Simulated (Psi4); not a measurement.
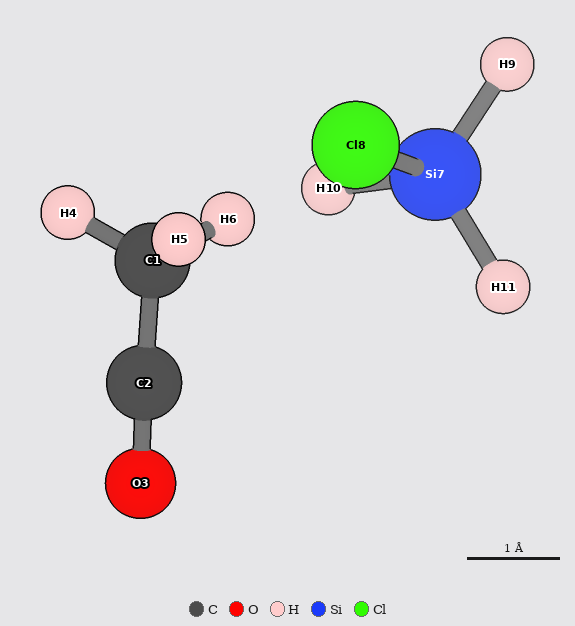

*The input geometry (ball-and-stick view, seen at a tilt; atoms are numbered from 1 in the order of the input).*

**Interaction calculation of C$_{2}$H$_{6}$ClOSi (charge +1) (part 1 of 2)**

The run: interaction calculation of C$_{2}$H$_{6}$ClOSi, charge +1, SMILES CC#[O+].[SiH3]Cl. Method and program: r2SCAN-3c/def2-mTZVPP, RKS (Psi4 1.11).

The geometry comes from this level: GFN2-xTB.

### Input (input.dat)
```
memory 1.6 GB

molecule molecule1 {
  1 1
  C     -1.283580    -1.657730     0.090410
  C     -0.467840    -2.273730     0.982940
  O      0.237470    -2.739830     1.721890
  H     -1.289980    -2.161910    -0.880230
  H     -2.309430    -1.570120     0.461070
  H     -0.920230    -0.582720    -0.098780
  --
  0 1
  Si     1.400520     2.323230    -0.461190
  Cl    -0.360080     1.254790    -0.432910
  H      0.995960     3.582780    -1.059110
  H      2.249680     1.466740    -1.275200
  H      1.747510     2.358500     0.951110
  symmetry c1
  no_reorient
  no_com
}

set {
  reference rks
  screening density
}

energy_value = energy("r2scan-3c", bsse_type='nocp')
```

Machine: 1 thread of AMD EPYC (Zen 3), 24 GiB of memory available, shared host.

Command:
```bash
psi4 -i input.dat -o output.dat -n 1
```

### Output
```
Psi4 1.11 release

  //>>>>>>>>>>>>>>>>>>>>>>>>>>>>>>>>>>>//
  //   ManyBody Setup: N-Body Levels 2 //
  //<<<<<<<<<<<<<<<<<<<<<<<<<<<<<<<<<<<//

    Model chemistry "(auto)" (§A):          3
        Number of 1-body computations:      2 (nocp: 2, cp: 0, vmfc_compute: 0)
        Number of 2-body computations:      1 (nocp: 1, cp: 0, vmfc_compute: 0)

    -----------------------------------------------------------------------
                               Psi4 1.11 release

    h
    h
    h

    -----------------------------------------------------------------------

    Memory:     1.5 GiB
    Threads:    1
                ecpint, einsums, f̶o̶r̶t̶e̶, gauxc, gcp, g̶d̶m̶a̶, geometric, g̶p̶u̶_̶d̶f̶c̶c̶,
                i̶n̶t̶e̶g̶r̶a̶t̶o̶r̶x̶x̶, i̶p̶i̶, libefp, m̶d̶i̶, m̶p̶2̶d̶, m̶r̶c̶c̶, ooo,
                o̶p̶e̶n̶f̶e̶r̶m̶i̶o̶n̶p̶s̶i̶4̶, pcmsolver, p̶s̶i̶4̶f̶o̶c̶k̶c̶i̶, p̶s̶i̶x̶a̶s̶,
                p̶y̶e̶i̶n̶s̶u̶m̶s̶, r̶e̶s̶p̶, s̶i̶m̶i̶n̶t̶, s̶n̶s̶m̶p̶2̶,
                v̶2̶r̶d̶m̶_̶c̶a̶s̶s̶c̶f̶

   => Loading Basis Set <=

    Name: DEF2-MTZVPP
    Role: ORBITAL
    Keyword: BASIS

   => R2SCAN3C: Empirical Dispersion <=

        a1 =       0.420000
        a2 =       5.650000
       alp =      16.000000
        s6 =       1.000000
        s8 =       0.000000
        s9 =       2.000000
        ga =       2.000000
        gc =       1.000000
        wf =       6.000000

         ---------------------------------------------------------
                                   SCF
                              RKS Reference
                        1 Threads,   1525 MiB Core
         ---------------------------------------------------------

  ==> Geometry <==

    Molecular point group: c1
    Full point group: C1

    Geometry (in Bohr), charge = 1, multiplicity = 1:

       Center              X                  Y                   Z               Mass
    ------------   -----------------  -----------------  -----------------  -----------------
         C           -2.425614660115    -3.132655689955     0.170850139003    12.000000000000
         C           -0.884089470534    -4.296726983237     1.857487397757    12.000000000000
         O            0.448753263013    -5.177528330313     3.253900518165    15.994914619570
         H           -2.437708907318    -4.085417807888    -1.663393627412     1.007825032230
         H           -4.364190205916    -2.967096784104     0.871296024665     1.007825032230
         H           -1.738982672430    -1.101181207827    -0.186667146673     1.007825032230

  Running in c1 symmetry.

  Rotational constants: A =      0.45001  B =      0.06062  C =      0.05397 [cm^-1]
  Rotational constants: A =  13490.88967  B =   1817.29167  C =   1618.05495 [MHz]
  Nuclear repulsion =   65.155013671776487

  Charge       = 1
  Multiplicity = 1
  Electrons    = 22
  Nalpha       = 11
  Nbeta        = 11

  ==> Algorithm <==

  SCF Algorithm Type is DF.
  DIIS enabled.
  MOM disabled.
  Fractional occupation disabled.
  Guess Type is SAD.
  Energy threshold   = 1.00e-06
  Density threshold  = 1.00e-06
  Integral threshold = 1.00e-12

  ==> Primary Basis <==

  Basis Set: DEF2-MTZVPP
    Blend: DEF2-MTZVPP
    Number of shells: 37
    Number of basis functions: 77
    Number of Cartesian functions: 81
    Spherical Harmonics?: true
    Max angular momentum: 2

  ==> DFT Potential <==

   => LibXC <=

    Version 7.1.2

   => Composite Functional: R2SCAN3C <=

    Deriv               =              1
    GGA                 =           TRUE
    Meta                =           TRUE

    Exchange Hybrid     =          FALSE
    MP2 Hybrid          =          FALSE

   => Exchange Functionals <=

    1.0000   XC_MGGA_X_R2SCAN

   => Correlation Functionals <=

    1.0000   XC_MGGA_C_R2SCAN

   => LibXC Density Thresholds  <==

    XC_MGGA_C_R2SCAN:  1.00E-15
    XC_MGGA_X_R2SCAN:  1.00E-11

   => Molecular Quadrature <=

    Radial Scheme          =       TREUTLER
    Pruning Scheme         =           NONE
    Nuclear Scheme         =       TREUTLER

    Blocking Scheme        =         OCTREE
    BS radius alpha        =              1
    Pruning alpha          =              1
    Radial Points          =             75
    Spherical Points       =            302
    Total Points           =         130361
    Total Blocks           =           1042
    Max Points             =            256
    Max Functions          =             76
    Weights Tolerance      =       1.00E-15

   => Loading Basis Set <=

    Name: (DEF2-MTZVPP AUX)
    Role: JKFIT
    Keyword: DF_BASIS_SCF

  ==> Integral Setup <==

  DFHelper Memory: AOs need 0.014 GiB; user supplied 0.496 GiB.
  SCF_SUBTYPE=INCORE selected. In-core MEM_DF algorithm will be used.
  Using in-core AOs.

  ==> MemDFJK: Density-Fitted J/K Matrices <==

    J tasked:                   Yes
    K tasked:                    No
    wK tasked:                   No
    Memory [MiB]:               507
    Algorithm:                 Core
    Schwarz Cutoff:           1E-12
    Mask sparsity (%):       0.6072
    Fitting Condition:        1E-10

   => Auxiliary Basis Set <=

  Basis Set: (DEF2-MTZVPP AUX)
    Blend: DEF2-UNIVERSAL-JKFIT
    Number of shells: 93
    Number of basis functions: 281
    Number of Cartesian functions: 331
    Spherical Harmonics?: true
    Max angular momentum: 4

  Cached 100.0% of DFT collocation blocks in 0.622 [GiB].

  Minimum eigenvalue in the overlap matrix is 2.5919619250E-04.
  Reciprocal condition number of the overlap matrix is 4.0509075474E-05.
    Using symmetric orthogonalization.

  ==> Pre-Iterations <==

  SCF Guess: Superposition of Atomic Densities via on-the-fly atomic UHF (no occupation information).

   -------------------------
    Irrep   Nso     Nmo
   -------------------------
     A         77      77
   -------------------------
    Total      77      77
   -------------------------

  ==> Iterations <==

                           Total Energy        Delta E     RMS |[F,P]|

   @DF-RKS iter SAD:  -152.76551332382348   -1.52766e+02   0.00000e+00
   @DF-RKS iter   1:  -152.74011795758494    2.53954e-02   7.81482e-03 DIIS/ADIIS
   @DF-RKS iter   2:  -152.67714726435969    6.29707e-02   9.11377e-03 DIIS/ADIIS
   @DF-RKS iter   3:  -152.85142154476196   -1.74274e-01   3.94412e-03 DIIS/ADIIS
   @DF-RKS iter   4:  -152.88568458858373   -3.42630e-02   8.56186e-04 DIIS/ADIIS
   @DF-RKS iter   5:  -152.88736094147723   -1.67635e-03   1.35801e-04 DIIS/ADIIS
   @DF-RKS iter   6:  -152.88741253920045   -5.15977e-05   4.25607e-05 DIIS
   @DF-RKS iter   7:  -152.88741877412212   -6.23492e-06   4.17816e-06 DIIS
   @DF-RKS iter   8:  -152.88741881628889   -4.21668e-08   6.36844e-07 DIIS
  Energy and wave function converged.

  ==> Post-Iterations <==

   Electrons on quadrature grid:
      Ntotal   =   22.0000020240 ; deviation = 2.024e-06

    Orbital Energies [Eh]
    ---------------------

    Doubly Occupied:

       1A    -19.343337     2A    -10.480150     3A    -10.348708
       4A     -1.413323     5A     -1.063924     6A     -0.803549
       7A     -0.750201     8A     -0.748295     9A     -0.744884
      10A     -0.660448    11A     -0.650900

    Virtual:

      12A     -0.339910    13A     -0.339394    14A     -0.176745
      15A     -0.090697    16A     -0.065422    17A     -0.047447
      18A     -0.046040    19A     -0.006055    20A     -0.004743
      21A      0.050041    22A      0.053366    23A      0.073515
      24A      0.155686    25A      0.229692    26A      0.255392
      27A      0.257535    28A      0.349441    29A      0.364215
      30A      0.368630    31A      0.481745    32A      0.485763
      33A      0.522618    34A      0.619100    35A      0.738520
      36A      0.761509    37A      0.770461    38A      0.894239
      39A      1.023381    40A      1.028817    41A      1.055017
      42A      1.060410    43A      1.062127    44A      1.095673
      45A      1.395018    46A      1.418539    47A      1.431667
      48A      1.435443    49A      1.477085    50A      1.550784
      51A      1.552825    52A      1.588721    53A      1.773429
      54A      1.922965    55A      1.997218    56A      2.112685
      57A      2.146672    58A      2.233497    59A      2.335786
      60A      2.356437    61A      2.373858    62A      2.447834
      63A      2.470200    64A      2.487013    65A      2.530250
      66A      2.532683    67A      2.827535    68A      2.899815
      69A      3.165432    70A      3.177725    71A      3.249640
      72A      3.288334    73A      3.460063    74A      4.281741
      75A     21.353053    76A     22.108197    77A     43.224887

    Final Occupation by Irrep:
              A
    DOCC [    11 ]
    NA   [    11 ]
    NB   [    11 ]

  @DF-RKS Final Energy:  -152.88741881628889

   => Energetics <=

    Nuclear Repulsion Energy =             65.1550136717764872
    One-Electron Energy =                -328.9667992913635999
    Two-Electron Energy =                 131.0445421635914443
    DFT Exchange-Correlation Energy =     -20.1218312512042417
    Empirical Dispersion Energy =           0.0016558909110191
    VV10 Nonlocal Energy =                  0.0000000000000000
    Total Energy =                       -152.8874188162888856

Computation Completed

Properties will be evaluated at   0.000000,   0.000000,   0.000000 [a0]

Properties computed using the SCF density matrix

 Multipole Moments:

 ------------------------------------------------------------------------------------
     Multipole            Electronic (a.u.)      Nuclear  (a.u.)        Total (a.u.)
 ------------------------------------------------------------------------------------

 L = 1.  Multiply by 2.5417464519 to convert [e a0] to [Debye]
 Dipole X            :         22.9744633          -24.8090805           -1.8346172
 Dipole Y            :         90.6321415          -94.1502185           -3.5180770
 Dipole Z            :        -36.4275155           37.2224646            0.7949491
 Magnitude           :                                                    4.0465578

 ------------------------------------------------------------------------------------

	total time  =          8 seconds =       0.13 minutes

    Psi4 run time: 0:00:07.44

    -----------------------------------------------------------------------
                               Psi4 1.11 release

    h
    h
    h

    -----------------------------------------------------------------------

    Memory:     1.5 GiB
    Threads:    1
                ecpint, einsums, f̶o̶r̶t̶e̶, gauxc, gcp, g̶d̶m̶a̶, geometric, g̶p̶u̶_̶d̶f̶c̶c̶,
                i̶n̶t̶e̶g̶r̶a̶t̶o̶r̶x̶x̶, i̶p̶i̶, libefp, m̶d̶i̶, m̶p̶2̶d̶, m̶r̶c̶c̶, ooo,
                o̶p̶e̶n̶f̶e̶r̶m̶i̶o̶n̶p̶s̶i̶4̶, pcmsolver, p̶s̶i̶4̶f̶o̶c̶k̶c̶i̶, p̶s̶i̶x̶a̶s̶,
                p̶y̶e̶i̶n̶s̶u̶m̶s̶, r̶e̶s̶p̶, s̶i̶m̶i̶n̶t̶, s̶n̶s̶m̶p̶2̶,
                v̶2̶r̶d̶m̶_̶c̶a̶s̶s̶c̶f̶

  ==> Geometry <==

    Molecular point group: c1
    Full point group: C1

    Geometry (in Bohr), charge = 0, multiplicity = 1:

       Center              X                  Y                   Z               Mass
    ------------   -----------------  -----------------  -----------------  -----------------
         SI           2.646599233226     4.390268426447    -0.871522791800    27.976926534650
         CL          -0.680452583255     2.371209444963    -0.818081336972    34.968852682000
         H            1.882091631911     6.770472967768    -2.001427836734     1.007825032230
         H            4.251279069920     2.771736897254    -2.409778755184     1.007825032230
         H            3.302315301499     4.456919066892     1.797337415184     1.007825032230

  Running in c1 symmetry.

  Rotational constants: A =      0.47388  B =      0.06042  C =      0.05464 [cm^-1]
  Rotational constants: A =  14206.56774  B =   1811.40939  C =   1638.08572 [MHz]
  Nuclear repulsion =   86.872138393209568

  Charge       = 0
  Multiplicity = 1
  Electrons    = 34
  Nalpha       = 17
  Nbeta        = 17

  ==> Primary Basis <==

  Basis Set: DEF2-MTZVPP
    Blend: DEF2-MTZVPP
    Number of shells: 31
    Number of basis functions: 69
    Number of Cartesian functions: 73
    Spherical Harmonics?: true
    Max angular momentum: 2

   => Molecular Quadrature <=

    Radial Scheme          =       TREUTLER
    Pruning Scheme         =           NONE
    Nuclear Scheme         =       TREUTLER
```

Run time: the Psi4 run behind this (11 atoms in its input) took 36 s (wall time) on one thread of AMD EPYC 7B13 (Zen 3). The machine was shared, so the time is rough.
